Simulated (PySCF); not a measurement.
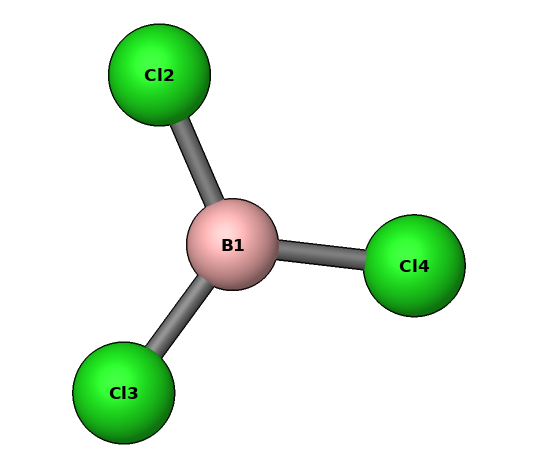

The questions are on atomic polar tensor charges. Computed geometry: PBE0/def2-TZVP optimisation. Method: RKS-based PBE0, B def2-TZVP, Cl def2-TZVP; non-relativistic; density fitting (PySCF 2.14.0).

List the atomic polar tensor charges.

| atom | value (e) |
| --- | --- |
| B1 | 1.30 |
| Cl2 | −0.43 |
| Cl3 | −0.43 |
| Cl4 | −0.43 |

Run time: the PySCF run behind this (4 atoms in its input) took 18 s of wall time on 4 threads of Arm Neoverse V2. The host was shared with other jobs.
